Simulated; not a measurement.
## 1 ML Fe on Pt(001), 1 substrate layers, relaxed: exchange against strain, a fit and a prediction

One exchange coupling of 1 ML Fe on Pt(001), 1 substrate layers, relaxed was computed for several values of in-plane strain. Fit a simple law to all rows but one, and predict the row left out.

Program: an electronic-structure code. Level of theory: PBE; plane-wave spin-polarised DFT, collinear, PAW, exchange couplings from one run's states; PAW set soft_1. Results are calculated unless marked as measured.

### 1. The structure

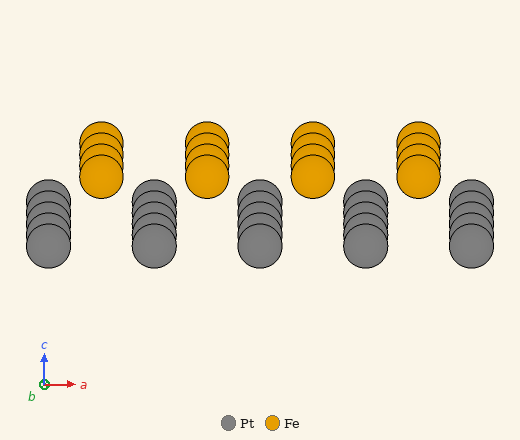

The starting structure, seen nearly edge on (platinum grey, iron orange). 4×4×1 cells are drawn. Some periodic images of atoms are drawn too.

The cell holds 2 atoms: 1 Pt and 1 Fe. Cell: a = 2.773 Å, b = 2.773 Å, c = 15.777 Å, α = 90.0°, β = 90.0°, γ = 90.0°. Relaxed from a cell built as: pseudomorphic film on a typed substrate lattice, hard-sphere layer spacings, unrelaxed, 14 A of vacuum. Vacuum lies along c.

### 2. The reference run

The input, input.yaml:

```yaml
crystal:
  lattice:
    - [2.773131, 0.0, 0.0]
    - [0.0, 2.773131, 0.0]
    - [0.0, 0.0, 15.777409]
  atoms:
    - { symbol: Pt, position: [0.0, 0.0, 0.44669107] }
    - { symbol: Fe, position: [0.5, 0.5, 0.55330893], spin: 3.1 }
magnetization:
  spin_polarized: true
kpoints:
  mp_grid: { grid: [14, 14, 1] }
  band_path:
    path: [[0.0, 0.0, 0.0], [0.0, 0.5, 0.0], [0.5, 0.5, 0.0], [0.0, 0.0, 0.0]]
    npoints: 11
hamiltonian:
  xc: pbe
  pseudopotentials: { kind: paw, paw: { folder: soft_1 } }
scf:
  occupations: { method: fermi_dirac, width: 0.05 }
  lower_state_search: "off"
output:
  write_bands: true
  eigenstates:
    nscf_kmesh: { grid: [22, 22, 1] }
    top_band: c25
    exchange_couplings: { magnetic: [{ species: Fe }] }
checkpoint:
  read: ground.run
```

Launch:

```sh
$ dft run input.yaml --threads 4 --pin off --max-ram 8192MiB --backend cpu --events-out ev --progress --plain --runs-dir out
```

Numbers of over 12 decimals in the logs are rounded to 6 here.

Log:

```text
[...]
k-point 0 ↑: bands = [... 13 lower, -1.8070, -1.2549, -1.1478, -0.4210, 0.1487, 0.1487, 0.6800, 2.7723, ... 2 higher]
  k-point 1 ↑: bands = [... 13 lower, -1.8094, -1.2279, -1.2039, -0.3406, 0.0157, 0.1727, 0.6140, 3.0038, ... 2 higher]
  k-point 2 ↑: bands = [... 13 lower, -1.8219, -1.3492, -1.1757, -0.5041, 0.1437, 0.2168, 0.4561, 3.5515, ... 2 higher]
  k-point 35 ↓: bands = [... 13 lower, 1.2920, 1.5122, 2.1118, 2.3244, 2.6428, 5.0484, 5.0484, 9.4156, ... 2 higher]
[key lines of the parts left out:]
SCF converged after 3 iterations
Magnetization: 3.5758 μB (18.7879 up, 15.2121 down)
Free energy (F): -17003.616864 eV
Fermi energy:    1.024949 eV
```

Run time: 2.5 min. Hardware: 4 threads of Arm Neoverse V1, shared host; peak memory 1.5 GiB.

The state is ferromagnetic, the couplings are taken by the formula for constrained moments, and E = −Σ J_ij e_i·e_j over ordered pairs of unit vectors. The series follows the Fe–Fe pairs at 3.92 Å that are the strongest in this run. The other runs scale the plane of the sheet and the atoms with it by 1 + ε, without relaxing, and converge the same order anew.

### 3. The series

| strain ε (%) | J (meV) | mean-field temperature (K) | largest moment (μB) | cheapest rotation on the mesh | gap |
| --- | --- | --- | --- | --- | --- |
| -4 | 11.87 | 315 | 2.99 | negative | none |
| -2 | 10.69 | 297 | 3.04 | negative | none |
| -1 | 10.21 | 296 | 3.07 | negative | none |
| 0 | 9.675 | 292 | 3.10 | negative | none |
| +1 | 9.109 | 282 | 3.12 | negative | none |
| +2 | ? | ? | ? | ? | ? |
| +4 | 7.195 | 226 | 3.18 | negative | none |

The cheapest rotation is the lowest energy of a small turn of the moments; a negative one marks a state that is not the lowest by its couplings. Wanted: J at strain ε = +2 %.

### 4. The fit

J is a net of several terms, and no law is assured; as a first guess try a power of the distance, |J| ∝ d^(−n), a straight line of ln|J| against ln(1 + ε): ln|J| = a + b ln(1 + ε), with n = −b.

| x = ln(1 + ε) | y = ln\|J\| | x − x̄ | y − ȳ | fit |
| --- | --- | --- | --- | --- |
| -0.04082 | 2.474 | -0.0372 | 0.204 | 2.500 |
| -0.02020 | 2.369 | -0.0166 | 0.0995 | 2.372 |
| -0.01005 | 2.323 | -0.00640 | 0.0536 | 2.309 |
| 0 | 2.270 | 0.00365 | -2.7e-4 | 2.247 |
| 0.009950 | 2.209 | 0.0136 | -0.0606 | 2.186 |
| 0.03922 | 1.973 | 0.0429 | -0.296 | 2.004 |

With x̄ = -0.003651 and ȳ = 2.270, least squares gives b = Σ(x − x̄)(y − ȳ)/Σ(x − x̄)² = -6.192 and a = ȳ − b x̄ = 2.247. At x = 0.01980 the line gives y = 2.125, so J = 8.37 meV.

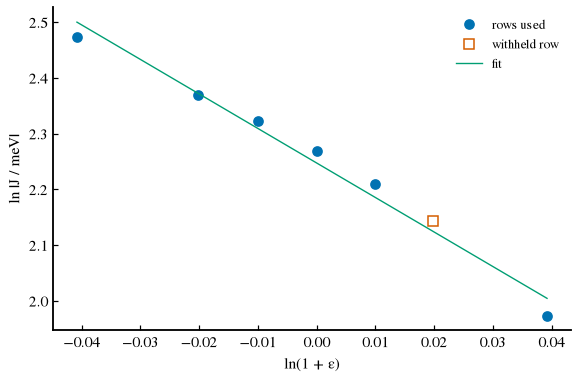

The straight-line fit, with the withheld run beside it.

### 5. What came out

```
J predicted by the fit                     : 8.37 meV
J of the withheld run                      : 8.52 meV
mean-field temperature of the withheld run : 269 K
largest moment of the withheld run         : 3.14 μB
its cheapest rotation and gap              : negative, none
```

What this shows: The fit predicts 8.37 meV, and the withheld run gave 8.52 meV: a miss of 1.8 %. The line holds the rows used within 4 % of J. The mean exponent is n = 6.2; between neighbouring rows it runs from 4.5 to 8.1. In 7 of the 7 runs the program gave no Tyablikov temperature (state not lowest). In every row the state is not the lowest by its own couplings, so another order may lie lower. Where the cheapest rotation is negative the state is not the lowest by its own couplings, or nearly so, and the mean-field temperature can be that of another order; the fit is made on J alone.

Caveats: Computed site moments are counted inside spheres whose size follows the cell. Atoms were strained with the cell and not relaxed. Temperatures are mean-field values for classical spins, which lie above the model's own transition. Against total energies, these couplings put the other orders at -25 meV («antiferro q=(1/2,1/2,0) +−», self-consistent 47) and 65 meV («antiferro q=(0,1/2,0) +−», self-consistent 61) a magnetic atom above «ferro +» (free energies at a smearing of 0.05 eV; pairs out to 6.2 Å, the last 1 Å of which moves the sums by up to 14 meV; q in fractions of the reciprocal vectors of the smallest cell). Left out of this account: 6 Monte Carlo runs that failed a check (kept pairs that miss the full mean field or do not join the spins in all directions, a cold end out of equilibrium, or a doubtful anisotropy). The self-consistent state leaves out spin–orbit coupling, though moments sit on 4d or 5d atoms. The program's own search for lower states was off in the run that this rests on.

[Logs and program files are shortened in this print: banners, set-up blocks, solver, clock and traceback lines can be left out without a mark of their own.]

[Logs are printed without paths, hosts, clocks, repeated set-up lines and the standing remarks that a program may print on its own settings, such as how far it seeks lower states.]

[Hosts, paths, dates, database ids (printed as entryN), source tags and the programs' standing remarks are cut or masked in the printed files.]

[Where a cell is said to come from a database of computed structures, the database is the Materials Project.]
